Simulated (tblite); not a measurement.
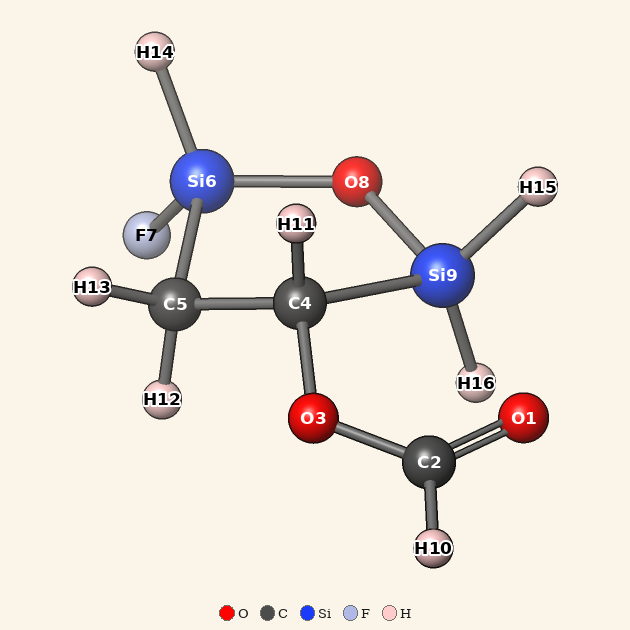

Depth is shown by fading: the farther an atom, the more it takes the colour of the background. Computed geometry: GFN2-xTB optimisation. A GFN2-xTB frequency run at this geometry shows a minimum.

**What is the conformation of the ring C4–C5–Si6–O8–Si9?**

It is an envelope, with C4 as the flap. The Cremer–Pople amplitude Q is 0.39 Å.

**Give the torsion angles round the ring, beginning with the bond from its second to its third atom.**

24°, −1°, −17°, 33°, −35°.

Time and hardware: the GFN2-xTB harmonic vibrations run behind this (16 atoms in its input) took 0.71 s of wall time on one thread of Arm Neoverse V1, with a peak memory of 0.18 GiB. The host was shared, so the time is rough.
